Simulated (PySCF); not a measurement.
Run report: CH2BF2, geometry relaxation

System: CH2BF2, multiplicity 2, SMILES [CH2]B(F)F.
Method: PBE0-D3(BJ)/def2-SVP geometry optimisation, gas phase (PySCF 2.14.0).

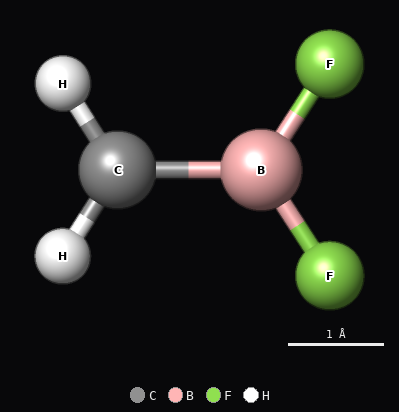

*The structure as given in the input (ball-and-stick view, seen on its broad side).*

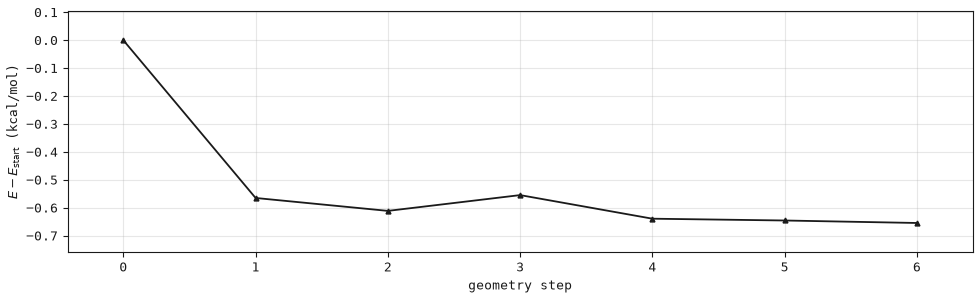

*Progress of the relaxation, step by step (steps are counted from 0).*

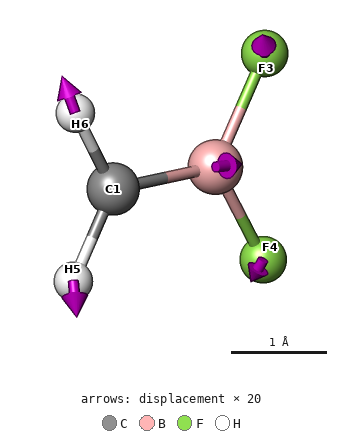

*The starting structure with the displacements as pink arrows, magnified 20 times (ball-and-stick view, seen at a tilt). The two geometries are laid on each other by the best rigid fit.*

Over 6 geometry steps the energy falls by 0.65 kcal/mol. Largest force component: 0.8 eV/Å at the start, 0.011 eV/Å at the end. The largest moves after the best rigid fit, 0.021 Å, are those of B2, H5 and H6. Largest moves by element: H 0.021 Å, B 0.021 Å, F 0.018 Å, C 0.002 Å. Among the contacts that change: C1–B2 1.513 → 1.534 Å, C1–H5 1.076 → 1.093 Å. Among the angles that change: F3–B2–F4 114.1° → 116.7°. (Atoms are counted from 1 in the order of the input.)

These pictures come from the run below.

**Input file**
```
{"job": {"xc": "PBE0", "basis": "def2-SVP", "d3": "d3bj", "grid": 1, "kind": "geom"}, "charge": 0, "multiplicity": 2}
C      0.304088     0.784834     0.202879
B      1.487290     0.001166    -0.322922
F      2.704827     0.100547     0.194274
F      1.398101    -0.843748    -1.341696
H     -0.678858     0.701682    -0.225670
H      0.389100     1.464692     1.031889
```

The first line tells a small driver script what to run in PySCF; the rest is the geometry in Å.

Run as:
```bash
OMP_NUM_THREADS=1 python <driver script> task.json out
```

**Log**
```
step   0  E = -263.44480255  max force = 0.015490
step   1  E = -263.44570273  max force = 0.003508
step   2  E = -263.44577640  max force = 0.000630
step   3  E = -263.44568638  max force = 0.003577
step   4  E = -263.44582101  max force = 0.002791
step   5  E = -263.44583128  max force = 0.000903
step   6  E = -263.44584547  max force = 0.000218
optimisation converged
```

**Trajectory as extended XYZ (Å, eV, eV/Å), 7 frames, from step=0 to step=6**
```
6
Properties=species:S:1:pos:R:3:forces:R:3 step=0 energy=-7168.69822
C     0.3041    0.7848    0.2029    0.0588  -0.0350  -0.0181
B     1.4873    0.0012   -0.3229    0.7965  -0.5199  -0.3589
F     2.7048    0.1006    0.1943   -0.0776   0.1615   0.1705
F     1.3981   -0.8438   -1.3417   -0.2632   0.0433  -0.0271
H    -0.6789    0.7017   -0.2257   -0.6035  -0.0765  -0.2942
H     0.3891    1.4647    1.0319    0.0890   0.4266   0.5279
6
Properties=species:S:1:pos:R:3:forces:R:3 step=1 energy=-7168.72271
C     0.3211    0.8018    0.2093   -0.0167   0.0220   0.0106
B     1.4973   -0.0228   -0.3361   -0.1804   0.0612   0.0649
F     2.7088    0.0683    0.1870    0.0528  -0.0581  -0.0653
F     1.3287   -0.8612   -1.3469    0.1051  -0.0180  -0.0090
H    -0.6823    0.7274   -0.2221    0.0300   0.0117   0.0225
H     0.4284    1.4949    1.0497    0.0092  -0.0187  -0.0237
6
Properties=species:S:1:pos:R:3:forces:R:3 step=2 energy=-7168.72472
C     0.3276    0.8050    0.2266   -0.0088  -0.0055   0.0091
B     1.4851   -0.0275   -0.3450   -0.0181   0.0324  -0.0276
F     2.7109    0.0432    0.1495   -0.0150  -0.0176   0.0042
F     1.3051   -0.8491   -1.3684   -0.0007   0.0034   0.0116
H    -0.6825    0.7447   -0.1907    0.0289   0.0124   0.0260
H     0.4561    1.4923    1.0688    0.0136  -0.0251  -0.0233
6
Properties=species:S:1:pos:R:3:forces:R:3 step=3 energy=-7168.72227
C     0.3701    0.8271    0.2839    0.0119  -0.0445  -0.0343
B     1.4406   -0.0430   -0.3889    0.1839  -0.1311  -0.1655
F     2.6943   -0.0934    0.0345   -0.0537   0.1287   0.1610
F     1.1758   -0.7931   -1.4496   -0.1524   0.0750   0.0381
H    -0.6624    0.8327   -0.0759   -0.0110   0.0099   0.0119
H     0.5842    1.4783    1.1363    0.0212  -0.0379  -0.0112
6
Properties=species:S:1:pos:R:3:forces:R:3 step=4 energy=-7168.72593
C     0.3676    0.8220    0.2793   -0.0139  -0.0324  -0.0251
B     1.4420   -0.0440   -0.3913    0.1435  -0.0402  -0.0759
F     2.6909   -0.0778    0.0485   -0.0599   0.0515   0.0628
F     1.1824   -0.7931   -1.4526   -0.0760   0.0428   0.0301
H    -0.6661    0.8313   -0.0762   -0.0112   0.0024   0.0033
H     0.5858    1.4702    1.1325    0.0174  -0.0240   0.0048
6
Properties=species:S:1:pos:R:3:forces:R:3 step=5 energy=-7168.72621
C     0.3725    0.8303    0.2666   -0.0183   0.0048   0.0128
B     1.4418   -0.0498   -0.3925   -0.0373   0.0169   0.0464
F     2.6848   -0.0749    0.0600    0.0138  -0.0158  -0.0388
F     1.1645   -0.8202   -1.4319    0.0415  -0.0126  -0.0334
H    -0.6637    0.8484   -0.0813   -0.0005   0.0009  -0.0026
H     0.6027    1.4747    1.1192    0.0007   0.0058   0.0156
6
Properties=species:S:1:pos:R:3:forces:R:3 step=6 energy=-7168.72660
C     0.3701    0.8281    0.2691   -0.0029  -0.0097   0.0097
B     1.4421   -0.0481   -0.3921   -0.0057   0.0032   0.0025
F     2.6876   -0.0688    0.0542    0.0017  -0.0005  -0.0033
F     1.1707   -0.8186   -1.4337    0.0072   0.0089  -0.0112
H    -0.6653    0.8452   -0.0815   -0.0002   0.0012  -0.0001
H     0.5974    1.4707    1.1243   -0.0002  -0.0031   0.0025
```

**Summary**

- outcome: converged
- total energy: −263.445845 hartree
- ⟨S²⟩: 0.753
- dipole moment: 1.87 D
- point group: C2v
- hardware: 1 CPU thread, shared host
- wall time: 11 s
- peak memory: 0.47 GiB

Hardware used: one thread of Arm Neoverse V1. The machine was shared with other jobs.
